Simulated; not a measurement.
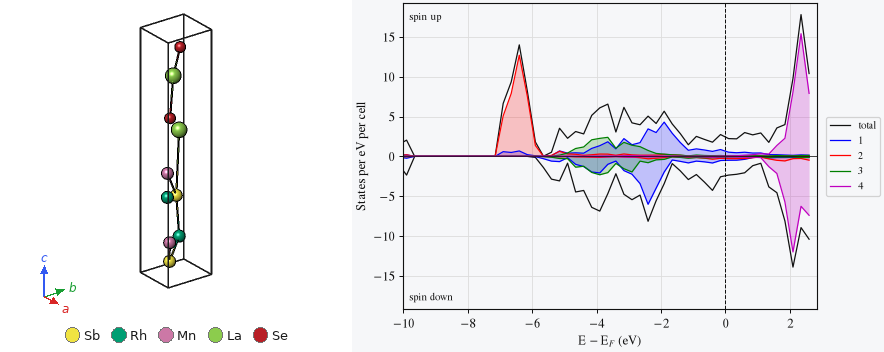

Density of states, beside the structure. Energies are counted from the Fermi level. The partial curves are projected on Löwdin-orthogonalised atomic shells. Spin-down states are drawn negative.

The material is LaMnSbRhSe (interface cell), 10 atoms in the cell.

Computed with an electronic-structure code: DFT with r2SCAN, PAW plane waves, Ueff = 4.6 eV on Mn d, spin-polarised, 5×5×2 k mesh, 500 eV cutoff, Gaussian smearing of 0.075 eV.

The numbered curves are projections. Which is which? The candidates: La 4f, Mn 3d, Rh 4d, Se 4p.

1 is Rh 4d; 2 is Mn 3d; 3 is Se 4p; 4 is La 4f.

Metal or insulator, and how many states lie at the Fermi level?

It is a metal. The density of states at the Fermi level is about 4.9 per eV and cell (mean within 0.25 eV), or 0.49 per atom.

The atoms aren't at rest in this cell (largest force 4.4 eV/Å), so the relaxed material can differ.

Run time: the run behind this (10 atoms in its input) took 5.4 min (wall time) on 2 threads (processor not recorded). The program was a development build.
